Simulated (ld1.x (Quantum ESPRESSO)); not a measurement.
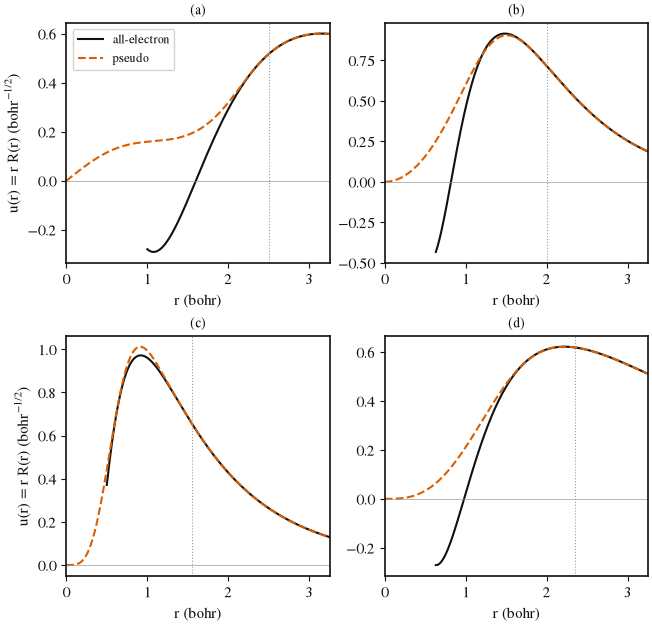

Partial waves u(r) = r R(r), all-electron (solid) and pseudo (dashed). Dotted lines mark the matching radii. The all-electron curves start outside the innermost oscillations, which aren't drawn.

ld1.x (Quantum ESPRESSO) 7.5, LDA (PZ), scalar-relativistic. The levels are (a) -5.71 eV, (b) -27.68 eV, (c) -8.50 eV, (d) -3.40 eV.

Which element and which shells are these?

Answer. Curium (Cm), core [Xe] 4f14 5d10 6s2, valence 5f7 6p6 6d1 7s1 7p1 (neutral): (a) 7s, (b) 6p, (c) 5f, (d) 6d.

Are the pseudo-waves norm-conserving?

Answer. Yes. The TM scheme keeps the all-electron norm inside the radius.

The potential isn't sound: its ghost test gives ghost state below the valence levels: s at -6.4 eV.

Time and hardware: the calculation behind this took 3.8 s of wall time on one thread (processor not recorded).
